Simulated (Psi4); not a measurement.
# PBE0/cc-pVDZ run of GeH2ClF (SMILES [F][GeH2][Cl])

Aim: the vertical ionisation energy of GeH2ClF at PBE0/cc-pVDZ, from 2 runs. 

The calculation is run with Psi4 1.11.

4 further runs of the same task are left out: 2 for a known fault of the program, 2 set aside as unsound or not needed. Runs told in other sessions of the task aren't counted.

**1. The system as given**

GeH2ClF has 5 atoms, charge 0, and is taken as a singlet. SMILES: `[F][GeH2][Cl]`. Geometry: relaxed at PBE0-D4/def2-TZVP.

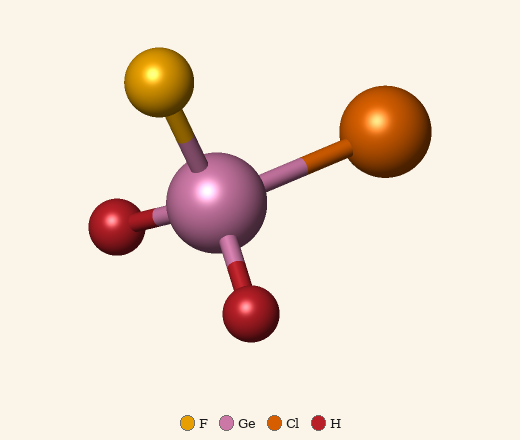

The structure, seen from a chosen angle (fluorine amber, germanium pink, chlorine orange, hydrogen red).

**2. The energy at PBE0/cc-pVDZ**

Input file clfgeh2.py:

```python
import psi4

psi4.set_memory(1600000000)
psi4.set_num_threads(1)
psi4.set_output_file('psi4.out', False)

molecule = psi4.geometry("""
0 1
F     -0.242000    -0.508000     1.588600
Ge     0.139900    -0.089200    -0.045500
Cl    -1.390300     1.244900    -0.698900
H      0.067600    -1.375500    -0.867400
H      1.474700     0.654200    -0.018300
symmetry c1
""")

options = {'puream': True, 'scf_type': 'pk', 'dft_radial_points': 99, 'dft_spherical_points': 590}
psi4.set_options(options)

e_tot, wfn = psi4.energy('pbe0/cc-pVDZ', return_wfn=True)
print(f'total energy {e_tot:.8f} hartree = {e_tot * 27.211386:.5f} eV')
```

On the command line:

```
$ python clfgeh2.py
```

psi4.out:

```text
[...]
  Running in c1 symmetry.
[...]
  Nuclear repulsion =  281.182606757185397
[...]
  Multiplicity = 1
[...]
  Nalpha       = 30
  Nbeta        = 30
[...]
    Number of basis functions: 69
[...]
   @RKS iter   1: -2637.20684474017844   -3.02419e+00   1.58144e-02 DIIS/ADIIS
[...]
   @RKS iter   8: -2637.78136006738578   -1.34426e-07   7.73501e-07 DIIS
[...]
    Orbital Energies [Eh]
    ---------------------
    Doubly Occupied:
       1A   -399.205683     2A   -101.717337     3A    -50.021895
       4A    -44.504191     5A    -44.503633     6A    -44.502716
       7A    -24.762923     8A     -9.534897     9A     -7.267521
      10A     -7.260942    11A     -7.260537    12A     -6.373678
      13A     -4.530058    14A     -4.527976    15A     -4.524235
      16A     -1.332749    17A     -1.321734    18A     -1.317127
      19A     -1.316364    20A     -1.316131    21A     -1.179931
      22A     -0.852582    23A     -0.596133    24A     -0.455710
      25A     -0.449682    26A     -0.443834    27A     -0.385592
      28A     -0.383773    29A     -0.347448    30A     -0.335054
[...]
  @RKS Final Energy: -2637.78136006738578
   => Energetics <=
    Nuclear Repulsion Energy =            281.1826067571853969
    One-Electron Energy =               -4230.2991803990689732
    Two-Electron Energy =                1400.4477330780000557
    DFT Exchange-Correlation Energy =     -89.1125195035023268
    Empirical Dispersion Energy =           0.0000000000000000
    VV10 Nonlocal Energy =                  0.0000000000000000
    Total Energy =                      -2637.7813600673857763
[...]
 Multipole Moments:
 ------------------------------------------------------------------------------------
     Multipole            Electronic (a.u.)      Nuclear  (a.u.)        Total (a.u.)
 ------------------------------------------------------------------------------------
 L = 1.  Multiply by 2.5417464519 to convert [e a0] to [Debye]
 Dipole X            :          2.0354303           -1.3410865            0.6943438
 Dipole Y            :         -1.6637220            1.4129620           -0.2507600
 Dipole Z            :          0.6045179           -1.1556266           -0.5511088
 Magnitude           :                                                    0.9212572
[...]
```

The script printed:

```text
total energy -2637.78136007 hartree = -71777.68677 eV
```

Wall time 17 s (1 thread of AMD EPYC 7B13 (Zen 3), shared host); peak memory 0.95 GiB.

**3. The doublet cation, same level**

Input file clfgeh2.py:

```python
import psi4

psi4.set_memory(1600000000)
psi4.set_num_threads(1)
psi4.core.set_output_file('clfgeh2.out', False)

molecule = psi4.geometry("""
1 2
F     -0.242000    -0.508000     1.588600
Ge     0.139900    -0.089200    -0.045500
Cl    -1.390300     1.244900    -0.698900
H      0.067600    -1.375500    -0.867400
H      1.474700     0.654200    -0.018300
symmetry c1
""")

psi4.set_options({
    'reference': 'uks',
    'puream': True,
    'scf_type': 'pk',
    'dft_radial_points': 99,
    'dft_spherical_points': 590,
    'maxiter': 100,
})

E, wfn = psi4.energy("pbe0/cc-pVDZ", return_wfn=True)
print(f'total energy {E:.8f} hartree = {E * 27.211386:.5f} eV')
```

On the command line:

```
$ python clfgeh2.py
```

clfgeh2.out:

```text
[...]
  Running in c1 symmetry.
[...]
  Nuclear repulsion =  281.182606757185397
[...]
  Multiplicity = 2
[...]
  Nalpha       = 30
  Nbeta        = 29
[...]
    Number of basis functions: 69
[...]
   @UKS iter   1: -2636.73719554597892   -2.55455e+00   1.63385e-02 ADIIS/DIIS
[...]
   @UKS iter  12: -2637.35556932509508   -4.59067e-09   5.39054e-07 DIIS
[...]
   @S^2 Observed:                7.569569580E-01
[...]
    Orbital Energies [Eh]
    ---------------------
    Alpha Occupied:
       1A   -399.460267     2A   -102.038122     3A    -50.276924
       4A    -44.759244     5A    -44.758274     6A    -44.758019
       7A    -24.995435     8A     -9.853377     9A     -7.590952
      10A     -7.581943    11A     -7.575162    12A     -6.628200
      13A     -4.784479    14A     -4.781494    15A     -4.779821
      16A     -1.584189    17A     -1.576290    18A     -1.573219
      19A     -1.570972    20A     -1.570343    21A     -1.408261
      22A     -1.159009    23A     -0.851260    24A     -0.703686
      25A     -0.698688    26A     -0.688303    27A     -0.657626
      28A     -0.632429    29A     -0.623885    30A     -0.615441
    Alpha Virtual:
[...]
  @UKS Final Energy: -2637.35556932509508
   => Energetics <=
    Nuclear Repulsion Energy =            281.1826067571853969
    One-Electron Energy =               -4214.4686056243099301
    Two-Electron Energy =                1384.7604889531062327
    DFT Exchange-Correlation Energy =     -88.8300594110769737
    Empirical Dispersion Energy =           0.0000000000000000
    VV10 Nonlocal Energy =                  0.0000000000000000
    Total Energy =                      -2637.3555693250950753
  UHF NO Occupations:
  HONO-2 :   28  A 1.9987647
  HONO-1 :   29  A 1.9983514
[...]
 Multipole Moments:
 ------------------------------------------------------------------------------------
     Multipole            Electronic (a.u.)      Nuclear  (a.u.)        Total (a.u.)
 ------------------------------------------------------------------------------------
 L = 1.  Multiply by 2.5417464519 to convert [e a0] to [Debye]
 Dipole X            :          1.8007882           -1.3410865            0.4597018
 Dipole Y            :         -1.2146489            1.4129620            0.1983132
 Dipole Z            :         -0.0804761           -1.1556266           -1.2361028
 Magnitude           :                                                    1.3336431
[...]
```

The script printed:

```text
total energy -2637.35556933 hartree = -71766.10042 eV
```

It took 25 s on 1 thread of AMD EPYC 7B13 (Zen 3), shared host; peak memory 0.95 GiB.

**4. Results**

Level: PBE0/cc-pVDZ.

| quantity | value |
| --- | --- |
| singlet GeH2ClF: total energy | -2637.78136 Eh |
| singlet GeH2ClF: dipole moment | 2.34 D |
| singlet GeH2ClF: HOMO energy | -9.12 eV |
| singlet GeH2ClF: LUMO energy | -0.09 eV |
| singlet GeH2ClF: HOMO–LUMO gap | 9.03 eV |
| doublet cation: total energy | -2637.35557 Eh |
| doublet cation: HOMO energy (highest over α and β) | -16.36 eV |
| doublet cation: LUMO energy (lowest over α and β) | -14.00 eV |
| doublet cation: ⟨S²⟩ | 0.757 |
| vertical ionisation energy (to the doublet cation) | 11.586 eV |

**Reading.** The vertical ionisation energy comes to 11.59 eV (1118 kJ/mol). The negative HOMO energy of the first species, 9.12 eV, lies 2.47 eV below that difference.
